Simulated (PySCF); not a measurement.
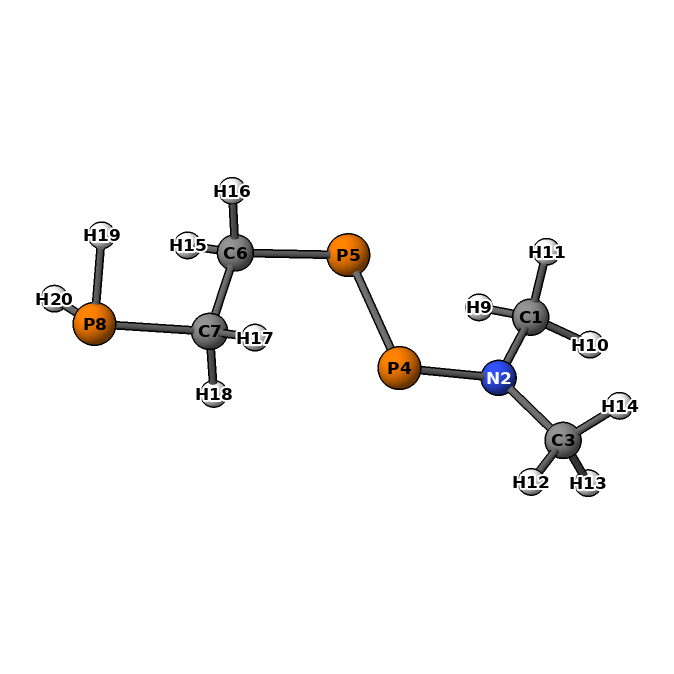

The questions are on isotropic NMR shieldings of the P atoms. The geometry was computed by an optimisation with GFN2-xTB. No frequency run is at hand to confirm it as a minimum. Level of theory: GIAO PBE0/pcSseg-1 NMR shielding, non-relativistic, gas phase (PySCF 2.14.0).

List the isotropic NMR shieldings of the P atoms.

| atom | σ (ppm) |
| --- | --- |
| P4 | −202.0 |
| P5 | −45.4 |
| P8 | 458.1 |

The geometry is semi-empirical. Around P such bond lengths and angles can be off by a tenth of an ångström or more and by several degrees, and values that hang on the shape move with them.

Cost: the PBE0/pcSseg-1 NMR shielding run behind this (20 atoms in its input) took 1.8 min of wall time on one thread (processor not recorded).
